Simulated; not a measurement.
# Single-point calculation, with input and output: MgO2

- system: MgO2 (I4/mcm, 6 atoms in the cell)
- method: DFT r2SCAN, scalar-relativistic, plane waves, PAW, no spin polarisation

The structure was built on a prototype by a generator; it need not be a known phase.

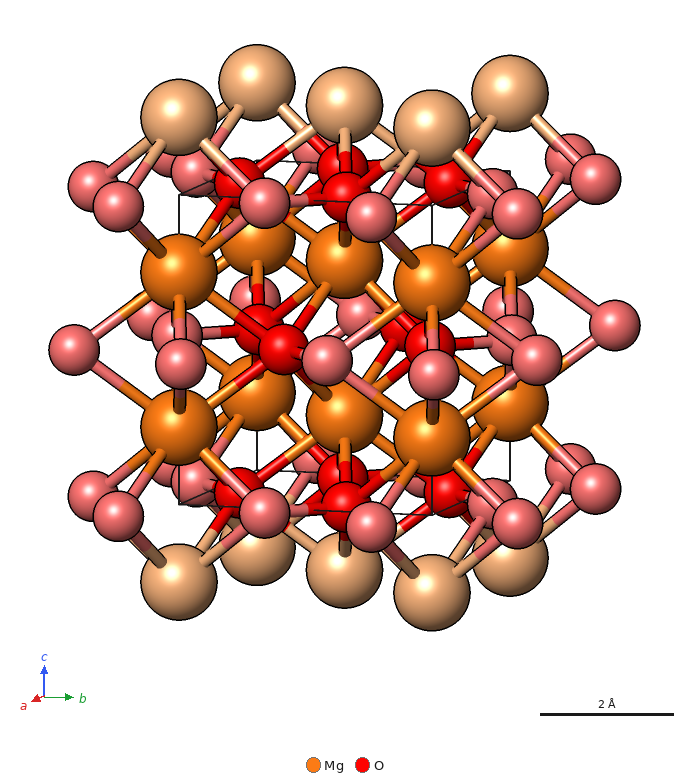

Figure 1. The structure (ball-and-stick view of the cell 2 times as large as that of the calculation, set on its symmetry axes, seen slightly off an axis; neighbours outside the cell are drawn fainter).

## Input file
```yaml
crystal:
  lattice:
    - [-2.0012574137, 2.0012574137, 2.363841729]
    - [2.0012574137, -2.0012574137, 2.363841729]
    - [2.0012574137, 2.0012574137, -2.363841729]
  atoms:
    - { symbol: Mg, position: [0.25, 0.25, 0.0] }
    - { symbol: Mg, position: [0.75, 0.75, 0.0] }
    - { symbol: O, position: [0.1236222428, 0.6236222428, 0.7472444856] }
    - { symbol: O, position: [0.6236222428, 0.8763777572, 0.5] }
    - { symbol: O, position: [0.8763777572, 0.3763777572, 0.2527555144] }
    - { symbol: O, position: [0.3763777572, 0.1236222428, 0.5] }
basis:
  ecutwfc: 500
kpoints:
  mp_grid: { grid: [8, 8, 8] }
  band_path:
    path:
      - [[0.0, 0.0, 0.0], [0.0, 0.0, 0.5], [0.25, 0.25, 0.25], [0.0, 0.5, 0.0], [0.0, 0.0, 0.0], [0.5, 0.5, -0.5], [0.42918808, 0.57081192, -0.42918808]]
      - [[-0.42918808, 0.42918808, 0.42918808], [0.0, 0.0, 0.0]]
      - [[0.0, 0.0, 0.5], [-0.35837617, 0.35837617, 0.5]]
      - [[0.5, 0.5, -0.35837617], [0.5, 0.5, -0.5]]
    npoints: 12
hamiltonian:
  xc: r2scan
scf:
  occupations: { method: gaussian, width: 0.02 }
  n_extra_bands: 6
output:
  forces: true
  stress: true
  eigenvalues: true
```

Launched with:
```bash
dft run input.yaml --threads 2 --pin off --max-ram 5120MiB --backend cpu --events-out ev --progress --plain --runs-dir out
```

## Log
```
scf.n_extra_bands = 6 over 22 filled bands (N_el = 44.0): the run solves 28 bands
Engine: dft, x86_64-unknown-linux-gnu
Pseudopotentials: kind: paw
Pseudopotential: Mg, paw, valence charge 10, recommended cutoff 500 eV (meta_gga), Mg.paw
Pseudopotential: O, paw, valence charge 6, recommended cutoff 500 eV (meta_gga), O.paw
Functional definition: r2SCAN
  parameter k0 = 0.174
  parameter k1 = 0.065
  parameter a1 = 4.9479
  exchange = r2scan_x(k0 = k0, k1 = k1, a1 = a1)
  correlation = r2scan_c
Crystal: 6 atoms, lattice volume = 37.869 Å³
Basis set: ecut = 500 eV, 977 PW (Γ), exchange–correlation on 108×108×108 points (64 copies of the dense FFT grid, shifted against one another)
Bands: 28, of which v1, the nominal top of the filled ones, is band 22 counted from 1 (21 counted from 0)
Symmetry: 16 space group operations
Space group: I4/mcm (ITA 140), of the structure as read, at distance tolerance 3.4e-5 Å
k-points: 59 of 512
Non-local potential: Mg, projectors of the file, l = 0: 3, l = 1: 2, l = 2: 1
Non-local potential: O, projectors of the file, l = 0: 2, l = 1: 2, l = 2: 1
PAW form: soft (Blöchl's): semilocal exchange-correlation on the pseudo side does not see the compensation charge
PAW frozen core: Mg, regenerated for the run's functional (the file was generated under x = pbe(κ = 0.804, μ = 0.2195149727645171), c = pbe(β = 0.06672455060314922))
PAW frozen core: O, regenerated for the run's functional (the file was generated under x = pbe(κ = 0.804, μ = 0.2195149727645171), c = pbe(β = 0.06672455060314922))
PAW one-centre angular grid: Mg, 302 points (default); XC on 224 Gauss nodes
PAW one-centre angular grid: O, 302 points (default); XC on 160 Gauss nodes
Initial density: superposition of atomic densities (neutral atoms: chi_scale 0, normalization atom), corrected by the library's trained network
Initial wavefunctions: pseudopotential atomic-orbital guess
Functional: x = r2scan, c = r2scan; τ floored in thin density (d = 2e-4 eV/Å³)
SCF iter   1: F=—  HF=-6123.259013 eV  |F-HF|=—  |Δ(HF+E_count)|=         —  Δρ=1.35e-2  dr2=2.33e-2  dr2_τ=4.93e-1  ethr=1.77e-3  ⟨swp⟩=6.1  Hψ=7834  notcnv=0
preconditioner: auto → none  [insulator: Δε(μ)=4.524 eV  Ē_g=20.692 eV  σ=0.020 eV  W_gap=1.00  n_scr=14 (ndim 8)  ℏωp=31.9 eV  f_vac=0.000  D(μ)=0.00/eV (n_scr^D=0)  ε∞_Penn≈3.4]
SCF iter   2: F=—  HF=-6123.571200 eV  |F-HF|=—  |Δ(HF+E_count)|=   3.12e-1  Δρ=6.35e-3  dr2=7.47e-3  dr2_τ=8.48e-4  ethr=5.30e-5  ⟨swp⟩=3.0  Hψ=3840  notcnv=0  defer=92
SCF iter   3: F=—  HF=-6123.572627 eV  |F-HF|=—  |Δ(HF+E_count)|=   1.43e-3  Δρ=2.93e-3  dr2=9.04e-4  dr2_τ=2.28e-4  ethr=1.70e-5  ⟨swp⟩=2.0  Hψ=2480  notcnv=0  defer=92
SCF iter   4: F=—  HF=-6123.573193 eV  |F-HF|=—  |Δ(HF+E_count)|=   5.66e-4  Δρ=3.78e-4  dr2=1.42e-5  dr2_τ=4.99e-6  ethr=2.05e-6  ⟨swp⟩=2.2  Hψ=2337  notcnv=0  defer=92
SCF iter   5: F=—  HF=-6123.573206 eV  |F-HF|=—  |Δ(HF+E_count)|=   1.23e-5  Δρ=6.20e-5  dr2=6.52e-7  dr2_τ=9.12e-8  ethr=3.22e-8  ⟨swp⟩=2.0  Hψ=2819  notcnv=0  defer=92
SCF iter   6: F=-6123.573206 eV  HF=-6123.573206 eV  |F-HF|=4.68e-10  |Δ(HF+E_count)|=   2.35e-7  Δρ=1.05e-5  dr2=1.86e-8  dr2_τ=3.48e-9  ethr=2.27e-10  ⟨swp⟩=9.6  Hψ=7946  notcnv=0
SCF 1 converged in 6 iterations: F = -6123.573206 eV  dr2 = 1.86e-8
  greatest PAW one-centre occupation: 1.000 electrons in one spin orbital (limit 2), on the Mg atom at site 1 (counted from 0), in its partial waves of l = 0
NSCF: frozen V_eff on 112 k-points
SCF converged after 6 iterations
Free energy (F): -6123.573206 eV
Harris-Foulkes:  -6123.573206 eV  (|F-HF|=4.68e-10)
Internal energy: -6123.573206 eV  (E = F + TS)
E sigma→0 (E₀):  -6123.573206 eV
Fermi energy:    16.669580 eV
--- Per-component energies (eV) ---
  E_band       = -464.433007
  E_kinetic    = 893.882730
  E_local      = -3216.797377  (includes V_loc(G=0)·N_el)
  E_nonlocal   = 384.955565
  E_hartree    = 1093.787906
  E_xc         = -359.235788
  E_vxc        = -517.034825  (∫ρ·V_xc dr)
  E_paw        = -1231.392079  (= ΣΔE_a)
  E_vpaw       = -229.162089  (= ΣTr[D̂ρ^β])
  E_aug_tail   = 0.004179  (compensation charges beyond the density's cutoff)
  E_vtau       = 32.144661  (kinetic-family band-sum trace: ∫τ·v_τ [+ j·A + Jᵃ·Aᵃ] dr)
  E_ewald      = -3688.598162
  E_core_change = -0.180180  (= ΣΔE_core)
  E_smearing   = -0.000000  (= −TS)
  E_closure    = -0.000000  (closes the sum)
  Σ components = -6123.573206   (vs F -6123.573206, Δ=0.00e0)
--- Forces (eV/Å), atoms counted from 1 ---
  atom   1  Mg    -0.00000000    -0.00000000     0.00000000
  atom   2  Mg     0.00000000     0.00000000     0.00000000
  atom   3  O     -0.00031162    -0.00031162     0.00000000
  atom   4  O      0.00031162    -0.00031162    -0.00000000
  atom   5  O      0.00031162     0.00031162     0.00000000
  atom   6  O     -0.00031162     0.00031162    -0.00000000
  max |Σ_I F_I| component: 6.51e-19 eV/Å
--- Stress (GPa, compression-positive) ---
       93.493077      -0.000000       0.000000
       -0.000000      93.493077      -0.000000
        0.000000       0.000000      93.484458
  P = ⅓ Tr σ = 93.4902 GPa (934.902 kbar)
--- Band table (eV; the first three rows and the last of 59) ---
  k-point 0: bands = ["-62.4768", "-62.4180", "-27.8398", "-27.5649", "-27.5649", "-27.5536", "-27.5536", "-27.4935", "-12.4601", "-9.2389", "-3.1330", "-3.1330", "5.4011", "5.4514", "6.4857", "6.9239", "6.9239", "8.8321", "9.4145", "10.4746", "10.4746", "13.8118", "20.4722", "20.4722", "23.6616", "27.0104", "28.7988", "29.4952"]
  k-point 1: bands = ["-62.4759", "-62.4188", "-27.8434", "-27.5701", "-27.5667", "-27.5544", "-27.5520", "-27.4923", "-12.3043", "-9.4050", "-3.1593", "-3.1208", "4.3454", "5.4989", "6.2117", "6.8487", "8.3521", "9.2917", "9.4420", "10.3740", "10.8992", "13.4782", "19.7851", "20.4407", "23.9763", "26.9925", "28.3074", "29.3654"]
  k-point 2: bands = ["-62.4736", "-62.4207", "-27.8522", "-27.6097", "-27.5708", "-27.5484", "-27.5290", "-27.4895", "-11.8888", "-9.7606", "-3.4409", "-3.2221", "4.0005", "5.6729", "5.6883", "6.8505", "9.4829", "9.5560", "10.1372", "10.2998", "11.7369", "12.6703", "18.9938", "20.3553", "24.6701", "26.6634", "27.9499", "29.2879"]
  k-point 58: bands = ["-62.4643", "-62.4289", "-27.8977", "-27.6406", "-27.6406", "-27.5003", "-27.5003", "-27.4785", "-10.9691", "-10.2203", "-3.7511", "-3.7511", "3.4047", "6.3976", "6.4825", "7.2331", "7.2331", "7.3057", "10.0020", "12.6566", "12.6566", "14.3455", "20.2154", "20.2154", "27.7023", "28.4623", "28.5393", "28.7836"]
```

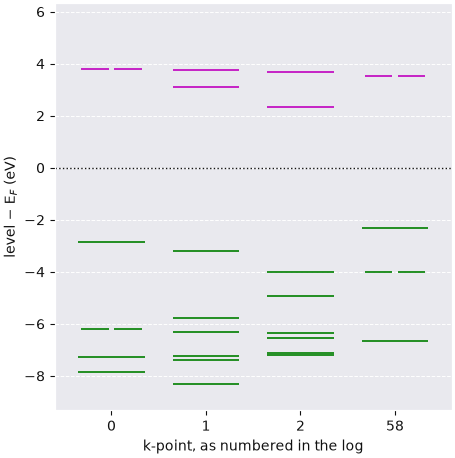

Figure 2. Kohn–Sham levels near the Fermi level (dotted) at the few k-points that the log prints; levels within 0.02 eV of each other stand side by side. Among these points the highest filled and lowest empty levels are 4.65 eV apart, which is the gap on the mesh.

## Key numbers

| quantity | value |
| --- | --- |
| outcome | converged |
| space group (tolerance 0.01 Å) | I4/mcm (140) |
| electrons treated | 44 |
| free energy | −6123.5732 eV |
| Fermi energy | 16.670 eV |
| gap on the k-point mesh | 4.65 eV |
| gap on the band path | 4.64 eV |
| pressure | 93.49 GPa |
| largest force (length of the vector) | under 0.001 eV/Å |
| hardware | 2 threads of Intel Xeon @ 2.50GHz (Skylake/Cascade Lake), 189 GiB of memory available, shared host |
| wall time | 11 s (CPU time 21 s) |
| peak memory | 0.45 GiB |

The cell is under a pressure of 93 GPa at this level, so it is not at its equilibrium volume.
